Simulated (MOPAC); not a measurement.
Frequency calculation, with input and output: SiF3

SiF3, multiplicity 2, computed with AM1, unrestricted (MOPAC 23.2.5).

The geometry was optimised with AM1.

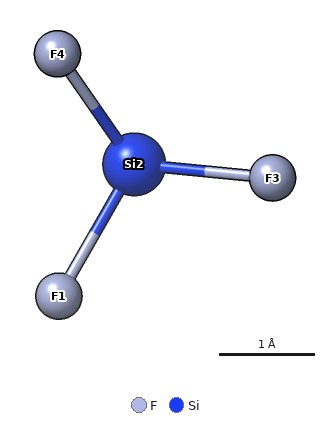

Fig. 1: The input geometry (ball-and-stick view, seen at a tilt; atoms are numbered from 1 in the order of the input). Bond lengths as drawn: F–Si 1.61 Å.

Input (run.mop):
```
AM1 FORCE CHARGE=0 THERMO(298,398,100) THREADS=1 AUX(PRECISION=6)
job F3Si
F[Si](F)F
F      0.796888 +1    -0.509525 +1     1.181155 +1
Si    -0.278425 +1     0.216509 +1     0.230616 +1
F     -1.021439 +1    -0.900392 +1    -0.656743 +1
F      0.498287 +1     1.225228 +1    -0.752312 +1
```

Hardware: 1 thread of Arm Neoverse N1, 16 GiB of memory available, shared host.

Command:
```bash
mopac run.mop
```

The program's output:
```
MOPAC v23.2.5
AM1 CALCULATION RESULTS

 *  AM1        - The AM1 Hamiltonian to be used
 *
 *
 *
 *                 CHARGE ON SYSTEM = 0
 *
 *
 *
 *  FORCE      - FORCE CALCULATION SPECIFIED
 *  THREADS=1  - MULTI-THREADING NOT USED
 *  AUX        - OUTPUT AUXILIARY INFORMATION
 *  THERMO     - THERMODYNAMIC QUANTITIES TO BE CALCULATED
AM1 FORCE CHARGE=0 THERMO(298,398,100) THREADS=1 AUX(PRECISION=6)
 job F3Si
 F[Si](F)F
   ATOM   CHEMICAL          X               Y               Z
  NUMBER   SYMBOL      (ANGSTROMS)     (ANGSTROMS)     (ANGSTROMS)

     1       F          0.79688800  *  -0.50952500  *   1.18115500  *
     2      Si         -0.27842500  *   0.21650900  *   0.23061600  *
     3       F         -1.02143900  *  -0.90039200  *  -0.65674300  *
     4       F          0.49828700  *   1.22522800  *  -0.75231200  *

          CARTESIAN COORDINATES

    NO.       ATOM           X           Y           Z

     1         F          0.7969     -0.5095      1.1812
     2        Si         -0.2784      0.2165      0.2306
     3         F         -1.0214     -0.9004     -0.6567
     4         F          0.4983      1.2252     -0.7523

           Empirical Formula: F3 Si  =     4 atoms

      MOLECULAR POINT GROUP   :   C3v

          UHF CALCULATION, NO. OF ALPHA ELECTRONS =   13
                           NO. OF BETA  ELECTRONS =   12

          HEAT OF FORMATION =    -268.876723 KCALS/MOLE

          CARTESIAN COORDINATE DERIVATIVES

   NUMBER  ATOM         X            Y            Z

     1       F     -0.003804    -0.000996     0.000011
     2      Si      0.002340     0.000464     0.000360
     3       F      0.001307     0.002276     0.000923
     4       F      0.000157    -0.001745    -0.001294

 DIPOLE           X         Y         Z       TOTAL
 POINT-CHG.     1.296    -1.809     3.026     3.756
 HYBRID        -0.552     0.770    -1.289     1.600
 SUM            0.744    -1.038     1.738     2.157

          GRADIENT NORM =   0.00581

          MOLECULAR WEIGHT =   85.08

          ROTATIONAL CONSTANTS IN CM(-1)

          A =    0.23830849   B =    0.23830273   C =    0.12978344

           PRINCIPAL MOMENTS OF INERTIA IN UNITS OF 10**(-40)*GRAM-CM**2

          A =      117.4644   B =      117.4672   C =      215.6882

          ORIENTATION OF MOLECULE IN FORCE CALCULATION

    NO.       ATOM         X         Y         Z

     1          F      -1.4801   -0.1790    0.2995
     2         Si       0.1283   -0.1790    0.2995
     3          F       0.6453    1.3440    0.2995
     4          F       0.6452   -0.9004   -1.0418

    FIRST DERIVATIVES WILL BE USED IN THE CALCULATION OF SECOND DERIVATIVES

          ESTIMATED TIME TO COMPLETE CALCULATION =        0.19 SECONDS

    FOR POINT-GROUP C3v  THERE ARE   6 UNIQUE SYMMETRY FUNCTIONS.

 STEP:   1 TIME =     0.01 SECS, INTEGRAL =      0.01 TIME LEFT: 172799.98
 STEP:   2 TIME =     0.00 SECS, INTEGRAL =      0.01 TIME LEFT: 172799.98
 STEP:   3 TIME =     0.00 SECS, INTEGRAL =      0.01 TIME LEFT: 172799.98
 STEP:   4 TIME =     0.01 SECS, INTEGRAL =      0.02 TIME LEFT: 172799.98
 STEP:   5 TIME =     0.00 SECS, INTEGRAL =      0.02 TIME LEFT: 172799.98
 STEP:   6 TIME =     0.01 SECS, INTEGRAL =      0.02 TIME LEFT: 172799.97
 STEP:   7                       INTEGRAL =      0.02 TIME LEFT: 172799.97
 STEP:   8                       INTEGRAL =      0.02 TIME LEFT: 172799.97
 STEP:   9                       INTEGRAL =      0.02 TIME LEFT: 172799.97
 STEP:  10                       INTEGRAL =      0.02 TIME LEFT: 172799.97
 STEP:  11                       INTEGRAL =      0.02 TIME LEFT: 172799.97
 STEP:  12                       INTEGRAL =      0.02 TIME LEFT: 172799.97

(To convert to Hartree/Bohr^2, multiply by (10^(-21) x N x a0^2)/(4.184 x 627.51) =  0.0642)

           FORCE MATRIX IN MILLIDYNES/ANGSTROM

                  F  1      Si  2       F  3       F  4
 ------------------------------------------------------
     F    1   9.131660
    Si    2   8.883035  17.408963
     F    3   0.286680   8.882710   9.131660
     F    4   0.286482   8.882687   0.286680   9.131660

          HEAT OF FORMATION =    -268.876723 KCALS/MOLE

          ZERO POINT ENERGY       6.004 KCAL/MOL

           NORMAL COORDINATE ANALYSIS (Total motion = 1 Angstrom)

   Root No.       1         2         3         4         5         6

                 1 E       1 E       1 A1      2 A1      2 E       2 E

                 218.2     218.2     282.1    1025.3    1227.9    1227.9

           1   -0.0976   -0.1226    0.1097    0.2694   -0.3375   -0.0365
           2   -0.2738    0.1379    0.1039   -0.0009    0.0006   -0.0020
           3   -0.0761    0.1923   -0.1739    0.0014   -0.0005   -0.0013
           4   -0.0954   -0.1198    0.1066   -0.0662    0.3035    0.0329
           5    0.0919   -0.1096   -0.1488    0.0924    0.0289    0.3002
           6    0.0957   -0.0142    0.2489   -0.1546   -0.1127    0.1653
           7    0.3047    0.0030   -0.1337   -0.0858   -0.0461   -0.1042
           8   -0.0426   -0.1547   -0.0705   -0.2554   -0.1310   -0.3108
           9   -0.1289   -0.1619   -0.1739    0.0015    0.0013    0.0001
          10   -0.0661    0.2967   -0.1336   -0.0858   -0.0651    0.0922
          11    0.1806    0.1788    0.1865    0.1197    0.0877   -0.1310
          12    0.0635   -0.0094   -0.0203    0.2256    0.1659   -0.2433

           MASS-WEIGHTED COORDINATE ANALYSIS (NORMAL COORDINATES)

   Root No.       1         2         3         4         5         6

                 1 E       1 E       1 A1      2 A1      2 E       2 E

                 218.2     218.2     282.1    1025.3    1227.9    1227.9

           1   -0.1856   -0.2300    0.2002    0.5164   -0.5888   -0.0570
           2   -0.5135    0.2645    0.1896   -0.0017    0.0010   -0.0033
           3   -0.1405    0.3642   -0.3173    0.0028   -0.0010   -0.0021
           4   -0.2205   -0.2733    0.2365   -0.1543    0.6439    0.0623
           5    0.2083   -0.2532   -0.3301    0.2153    0.0644    0.6006
           6    0.2189   -0.0343    0.5523   -0.3603   -0.2372    0.3323
           7    0.5737    0.0012   -0.2439   -0.1644   -0.0814   -0.1711
           8   -0.0824   -0.2915   -0.1286   -0.4895   -0.2312   -0.5105
           9   -0.2452   -0.3038   -0.3173    0.0028    0.0023    0.0002
          10   -0.1201    0.5610   -0.2439   -0.1644   -0.1127    0.1523
          11    0.3426    0.3349    0.3403    0.2294    0.1518   -0.2165
          12    0.1195   -0.0187   -0.0370    0.4325    0.2871   -0.4021

          DESCRIPTION OF VIBRATIONS

 VIBRATION          2    1E          ATOM PAIR     ENERGY CONTRIBUTION    RADIAL
 FREQUENCY           218.19         Si2 -- F 4         +49.0% (156.2%)      0.0%
 TRANSITION DIPOLE   1.7178         F 1 -- Si2         +29.9% (121.9%)      0.4%
 TRAVEL (Ang.)       0.2297         Si2 -- F 3         +21.2% (102.6%)      1.8%
 REDUCED MASS        5.8557
 EFFECTIVE MASS     22.0297
 FORCE CONSTANT      0.1643

 VIBRATION          3    1A1         ATOM PAIR     ENERGY CONTRIBUTION    RADIAL
 FREQUENCY           282.12         Si2 -- F 3         +33.3% (111.6%)      0.1%
 TRANSITION DIPOLE   3.5748         Si2 -- F 4         +33.3% (111.6%)      0.1%
 TRAVEL (Ang.)       0.1730         F 1 -- Si2         +33.3% (111.6%)      0.1%
 REDUCED MASS        7.9821
 EFFECTIVE MASS     24.1453
 FORCE CONSTANT      0.3743

 VIBRATION          4    2A1         ATOM PAIR     ENERGY CONTRIBUTION    RADIAL
 FREQUENCY          1025.28         Si2 -- F 3         +33.3% ( 59.7%)     71.5%
 TRANSITION DIPOLE   2.0224         Si2 -- F 4         +33.3% ( 59.7%)     71.5%
 TRAVEL (Ang.)       0.1127         F 1 -- Si2         +33.3% ( 59.7%)     71.5%
 REDUCED MASS        5.1763
 EFFECTIVE MASS     20.6801
 FORCE CONSTANT      3.2059

 VIBRATION          6    2E          ATOM PAIR     ENERGY CONTRIBUTION    RADIAL
 FREQUENCY          1227.93         Si2 -- F 3         +45.0% ( 81.1%)     90.8%
 TRANSITION DIPOLE   4.8071         Si2 -- F 4         +39.1% ( 75.6%)     83.6%
 TRAVEL (Ang.)       0.0783         F 1 -- Si2         +15.9% ( 48.2%)      2.9%
 REDUCED MASS        8.9560
 EFFECTIVE MASS     23.0966
 FORCE CONSTANT      7.9564

      SYMMETRY NUMBER FOR POINT-GROUP C3v =  3

          SYSTEM IS A GROUND STATE

 F[Si](F)F
 job F3Si

          MOLECULE IS NOT LINEAR

          THERE ARE  6 GENUINE VIBRATIONS IN THIS SYSTEM
          THIS THERMODYNAMICS CALCULATION IS LIMITED TO
          MOLECULES WHICH HAVE NO INTERNAL ROTATIONS

                    CALCULATED THERMODYNAMIC PROPERTIES
                                          *
   TEMP. (K)   PARTITION FUNCTION   H.O.F.    ENTHALPY  HEAT CAPACITY ENTROPY
                                   KCAL/MOL   CAL/MOLE    CAL/K/MOL  CAL/K/MOL

 298.00  VIB.     0.3209D+01                   985.4581     6.0566     5.6239
         ROT.     0.2051D+05                   888.2803     2.9808    22.7115
         INT.     0.6583D+05                  1873.7384     9.0374    28.3354
         TRA.     0.7587D+27                  1480.4672     4.9680    39.2342
         TOT.                     -268.877    3354.2056    14.0054    67.5695

 298.00  VIB.     0.3209D+01                   985.4581     6.0566     5.6239
         ROT.     0.2051D+05                   888.2803     2.9808    22.7115
         INT.     0.6583D+05                  1873.7384     9.0374    28.3354
         TRA.     0.7587D+27                  1480.4672     4.9680    39.2342
         TOT.                     -268.877    3354.2056    14.0054    67.5695

 398.00  VIB.     0.5516D+01                  1651.8557     7.2499     7.5439
         ROT.     0.3166D+05                  1186.3609     2.9808    23.5740
         INT.     0.1747D+06                  2838.2166    10.2307    31.1178
         TRA.     0.1171D+28                  1977.2682     4.9680    40.6717
         TOT.                     -267.415    4815.4849    15.1987    71.7895

   *: NOTE: HEATS OF FORMATION ARE RELATIVE TO THE
            ELEMENTS IN THEIR STANDARD STATE AT 298K
              (=  Standard Enthalpy of Formation).

            Hvib:  Zero-point energy is not included.
                   frequencies of less than zero cm-1 are not included.
            Hrot = (3/2)RT
            Htra = (3/2)RT + pV = (5/2)RT

            Heat capacity is Cp, not Cv

           FORCE CONSTANT IN CARTESIAN COORDINATES (Millidynes/A)

    ATOM   CHEMICAL       X               Y               Z
   NUMBER   SYMBOL  FORCE CONSTANT  FORCE CONSTANT  FORCE CONSTANT

      1       F        9.126138        0.210068        0.171478
      2      Si       11.027682       10.140321        6.857395
      3       F        1.152823        8.183383        0.171478
      4       F        1.152716        2.025535        6.329433

 *                    *
 * JOB ENDED NORMALLY *
 *                    *

 TOTAL JOB TIME:             0.05 SECONDS

 == MOPAC DONE ==
```

Summary:

| quantity | value |
| --- | --- |
| outcome | converged |
| heat of formation | −268.88 kcal/mol |
| basis functions | 16 |
| zero-point energy | 0.009568 hartree |
| wavenumbers, lowest and highest | 218 and 1228 cm⁻¹ |
| peak memory | 0.074 GiB |

Remarks:

MOPAC's energies along a path are heats of formation.
